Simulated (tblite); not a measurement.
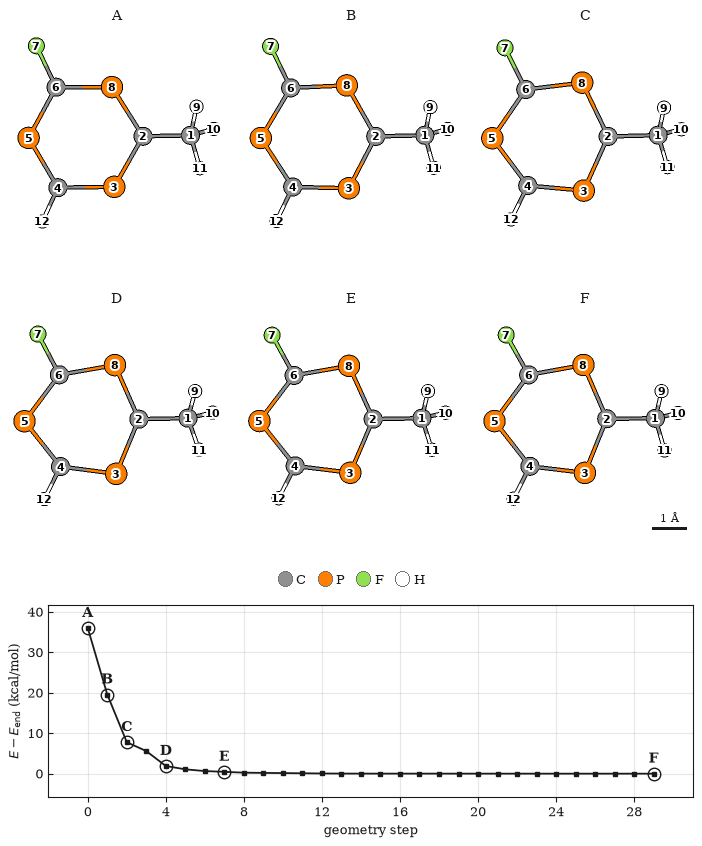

Frames of a relaxation of C₄H₄FP₃, marked on the history of the run. Style: ball-and-stick. Shown at a tilt.

All numbers below come from tblite 0.8.0, GFN2-xTB geometry optimisation, gas phase. 

> Describe the path.

The largest moves after the best rigid fit, 0.20 Å, are those of C6 and H12. By element the largest moves are C 0.20 Å, H 0.19 Å, P 0.19 Å, F 0.19 Å. Some distances before and after: C1–H9 1.129 → 1.089 Å, C1–H11 1.122 → 1.089 Å, P3–C4 1.760 → 1.728 Å, C1–C2 1.484 → 1.510 Å. Bond angles that change, for instance: C2–P8–C6 123.0° → 104.5°, P5–C6–P8 120.0° → 137.9°, P3–C2–P8 115.8° → 132.4°. After 29 geometry steps the energy has fallen by 36.0 kcal/mol. The run took 0.22 s on 1 thread of Arm Neoverse V1, on a shared host. From step 0 to 1: P8 moves most (0.06 Å), energy −16.4 kcal/mol. From step 1 to 2: P8 moves most (0.09 Å), energy −11.8 kcal/mol. From step 2 to 4: H12 moves most (0.10 Å), energy −5.89 kcal/mol. From step 4 to 7: H atoms move most (0.03 Å), energy −1.44 kcal/mol. From step 7 to 29: H10 moves most (0.06 Å), energy −0.45 kcal/mol.

```json
{"step": "0", "E − E(0), kcal/mol": "0.00"}
{"step": "1", "E − E(0), kcal/mol": "-16.44"}
{"step": "2", "E − E(0), kcal/mol": "-28.23"}
{"step": "3", "E − E(0), kcal/mol": "-30.43"}
{"step": "4", "E − E(0), kcal/mol": "-34.11"}
{"step": "5", "E − E(0), kcal/mol": "-34.94"}
{"step": "6", "E − E(0), kcal/mol": "-35.36"}
{"step": "7", "E − E(0), kcal/mol": "-35.55"}
{"step": "8", "E − E(0), kcal/mol": "-35.76"}
{"step": "9", "E − E(0), kcal/mol": "-35.82"}
{"step": "10", "E − E(0), kcal/mol": "-35.87"}
{"step": "11", "E − E(0), kcal/mol": "-35.91"}
{"step": "12", "E − E(0), kcal/mol": "-35.96"}
{"step": "13", "E − E(0), kcal/mol": "-35.99"}
{"step": "14", "E − E(0), kcal/mol": "-36.00"}
{"step": "15", "E − E(0), kcal/mol": "-36.00"}
{"step": "16", "E − E(0), kcal/mol": "-36.00"}
{"step": "17", "E − E(0), kcal/mol": "-36.00"}
{"step": "18", "E − E(0), kcal/mol": "-36.00"}
{"step": "19", "E − E(0), kcal/mol": "-36.00"}
{"step": "20", "E − E(0), kcal/mol": "-36.00"}
{"step": "21", "E − E(0), kcal/mol": "-36.01"}
{"step": "22", "E − E(0), kcal/mol": "-36.01"}
{"step": "23", "E − E(0), kcal/mol": "-36.01"}
{"step": "24", "E − E(0), kcal/mol": "-36.01"}
{"step": "25", "E − E(0), kcal/mol": "-36.01"}
{"step": "26", "E − E(0), kcal/mol": "-36.01"}
{"step": "27", "E − E(0), kcal/mol": "-36.01"}
{"step": "28", "E − E(0), kcal/mol": "-36.01"}
{"step": "29", "E − E(0), kcal/mol": "-36.01"}
```
